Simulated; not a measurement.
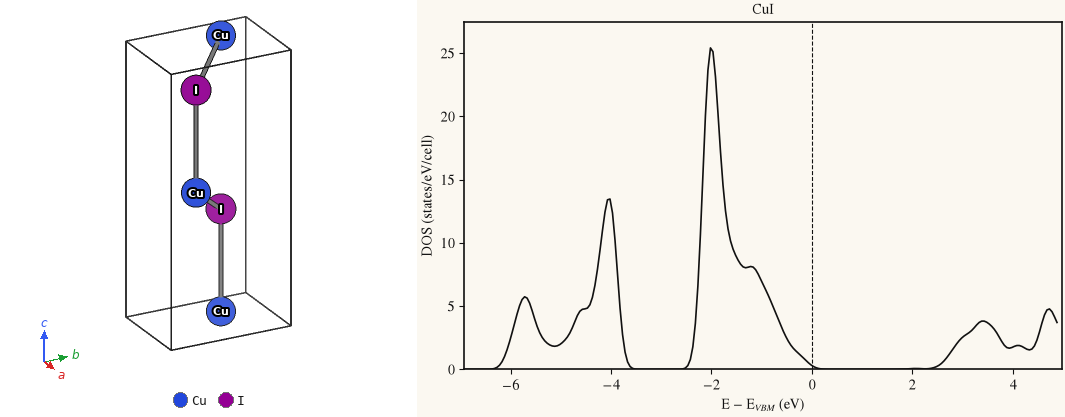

Density of states, beside the structure. Energies are counted from the top of the valence band. The curve is built from the levels of the k mesh with Gaussians 0.3 eV wide, which also blur the band edges.

System: CuI, space group P6_3mc (No. 186), 4 atoms in the cell, wurtzite type.

Computed with an electronic-structure code: DFT, r2SCAN+rVV10, plane waves, PAW, no spin polarisation, 12×12×4 k mesh, 500 eV cutoff, Fermi-Dirac smearing of 0.03 eV.

**Metal or insulator, going by the density of states?**

There is a gap; over the k points computed it is 1.72 eV (direct among those points).

**Where is the tallest peak of the filled states in the window?**

Within the window shown, the tallest peak of the filled states lies 2.0 eV under the valence-band top, at about 25 states per eV and cell.

**How wide is the upper valence band?**

The upper group of valence states starts about 2.2 eV under the valence-band top, with a gap beneath it; it holds about 20 electrons a cell.

Spin-orbit coupling is left out, which matters for I.

The r2SCAN+rVV10 single point behind this (4 atoms in its input) took 59 s (wall time) on 2 threads of Intel Xeon at 2.5 GHz (Skylake/Cascade Lake). The command was `dft run input.yaml --threads 2 --pin off --max-ram 2211MiB --backend cpu --events-out ev --progress --plain --runs-dir out`. The host was shared, and the program was a development build.
